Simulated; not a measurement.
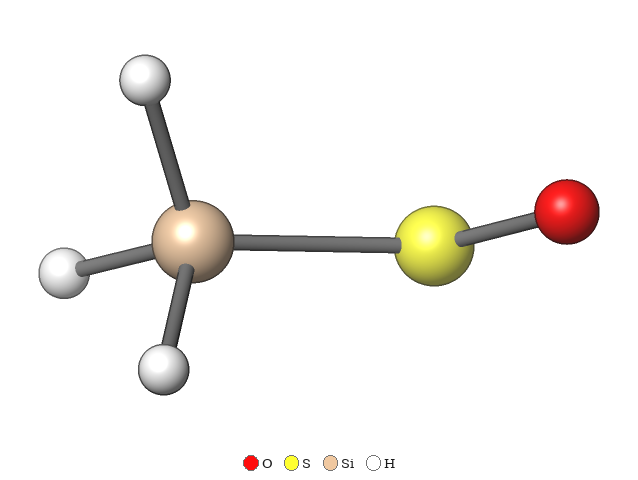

State: charge −1, singlet. The geometry was computed by an optimisation with PBE-D4/def2-SVPD. No frequency run is at hand to confirm it as a minimum.

What does the picture show?

The species is H₃OSSi⁻. This geometry has Cs symmetry. Coordination: 1 S bent; 1 Si tetrahedral.

Run time: the calculation behind this (6 atoms in its input) took 31 s on 2 threads of Intel Xeon Platinum 8175M. The host was shared, and the program was a development build.
